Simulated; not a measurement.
# The band structure of Hf₂CO₂

A single layer of Hf₂CO₂ with a hexagonal cell, 4.6 Å from its lowest to its highest nuclei, with a = 3.261 Å in the plane. The plot shows bands computed with PBE (a plane-wave cutoff of 420 eV and 6 × 6 × 1 k-points). Dots are the computed points. Zero is the top of the valence band.

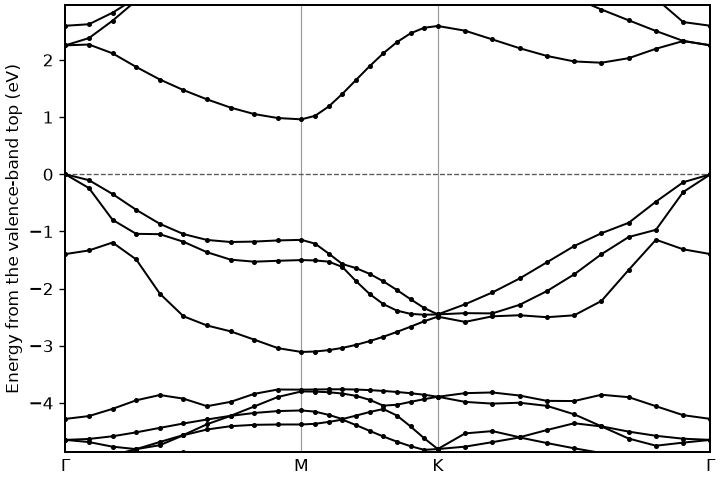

Along this path the valence-band top lies at Γ and the conduction-band bottom at M. That makes an indirect gap of 0.96 eV. Vertical transitions start at 2.11 eV, at M. The top valence bands (3 of them) reach down to −3.1 eV. PBE as a rule gives too small a gap, so the measured one is probably larger. Spin–orbit coupling is left out.

Run time: 11 s on 1 × NVIDIA H100 80GB HBM3 (shared by up to 6 runs) with 3 threads of AMD EPYC 7R13 (Zen 3), shared host (SCF and bands, PBE, Hf2CO2, 5 atoms, k-mesh 6×6×1, cutoff 420 eV).
